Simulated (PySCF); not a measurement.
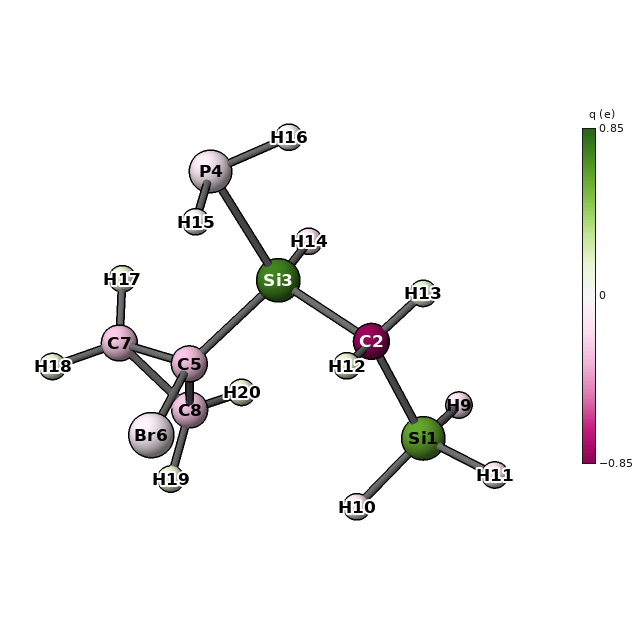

Atoms are coloured by their IAO charges. The geometry was computed by an optimisation with GFN2-xTB. No frequency run is at hand to confirm it as a minimum. Level of theory: PBE0/pcSseg-1, gas phase (PySCF 2.14.0).

Q: Which atom carries the highest charge (most positive or least negative)?

A: Si3 (0.74 e).

Q: And the lowest?

A: C2 (−0.82 e).

Give the IAO charges atom by atom.

```tsv
atom	value (e)
Si1	0.61
C2	−0.82
Si3	0.74
P4	−0.10
C5	−0.30
Br6	−0.06
C7	−0.28
C8	−0.28
H9	−0.12
H10	−0.11
H11	−0.12
H12	0.17
H13	0.16
H14	−0.12
H15	0.00
H16	−0.01
H17	0.15
H18	0.17
H19	0.16
H20	0.15
```

The geometry is semi-empirical. Around Br, P, Si such bond lengths and angles can be off by a tenth of an ångström or more and by several degrees, and values that hang on the shape move with them.

Run time: the PBE0/pcSseg-1 NMR shielding run behind this (20 atoms in its input) needed 2.4 min of wall time on one thread of Arm Neoverse N1, with a peak memory of 1.1 GiB. The host was shared, so the time is rough.
